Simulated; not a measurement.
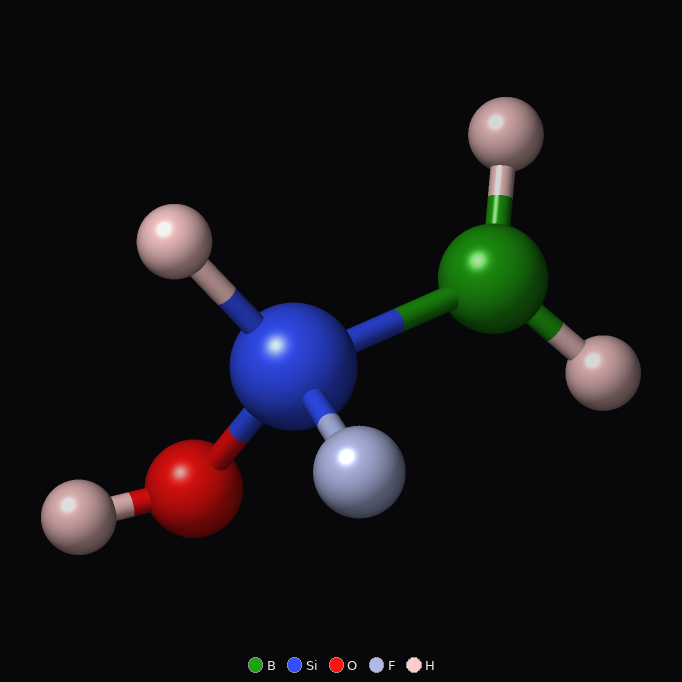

Every bond is drawn as one stick, whatever its order.

Computed geometry: PBE0-D4/def2-TZVP optimisation. No frequency run is at hand to confirm it as a minimum.

### What is the molecular formula?

BFH4OSi, 8 atoms: 1 boron, 1 fluorine, 4 hydrogen, 1 oxygen and 1 silicon.

### How many bonds of each kind are drawn?

2 B–H, 1 B–Si, 1 O–Si, 1 O–H, 1 Si–H, 1 F–Si. Sticks follow a distance rule.

### Give the symmetry (Schoenflies symbol).

C1.

Time and hardware: the PBE0-D4/def2-TZVP run behind this (8 atoms in its input) took 42 s on 2 threads of Arm Neoverse V1. The host was shared with other jobs. The program was a development build.
